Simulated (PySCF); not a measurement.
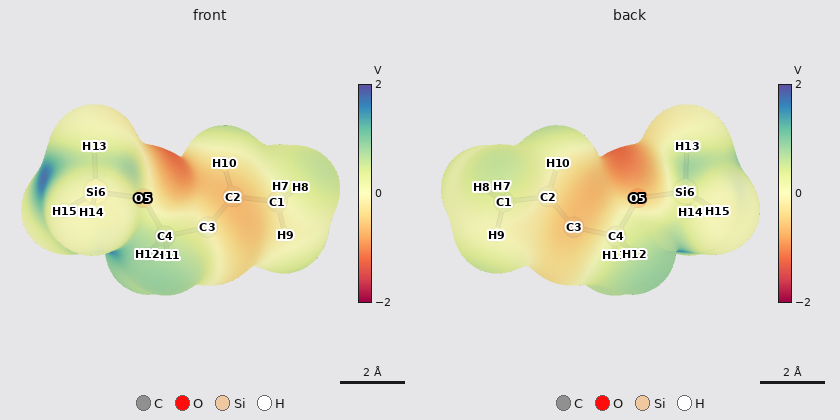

C$_{4}$H$_{9}$OSi (SMILES C/C=[C]/CO[SiH3]) (doublet). The molecular electrostatic potential painted on the density surface at 0.002 e/bohr³, seen from the front and from behind; red is negative and blue positive.

Geometry: GFN2-xTB.

Computed with PySCF 2.14.0, density-fitted response routines, UKS B3LYP, pcH-1 on C H O Si, non-relativistic, mean-field spin-orbit, GIAO.

Input file:

```
{"job": {"kind": "epr", "basis": "pcH-1"}, "charge": 0, "multiplicity": 2}
C      2.996981     0.864616     0.173114
C      1.509058     0.679946     0.098971
C      0.888072    -0.453901     0.046561
C     -0.433406    -1.056078    -0.033006
O     -1.436968    -0.057200    -0.057173
Si    -3.042770    -0.225549    -0.141674
H      3.342259     1.449176    -0.678662
H      3.260258     1.405627     1.081124
H      3.504399    -0.095830     0.172724
H      0.951520     1.624279     0.091880
H     -0.599852    -1.713517     0.831576
H     -0.512065    -1.668392    -0.942215
H     -3.429079     1.175094    -0.133423
H     -3.560741    -0.983994     1.002213
H     -3.442081    -0.936290    -1.361268
```

Launched as:

```sh
OMP_NUM_THREADS=1 python probes_run.py task.json out
```

### Describe the electrostatic potential map.

The most negative region (about −1.2 V, or −28 kcal/mol for a unit charge) lies over O5, the most positive (about +1.6 V, or +37 kcal/mol for a unit charge) over Si6. O5 is a likely acceptor of a hydrogen bond.

The PySCF run behind this (15 atoms in its input) took 61 s on one thread of Arm Neoverse V2, with a peak memory of 0.93 GiB. The host was shared with other jobs.
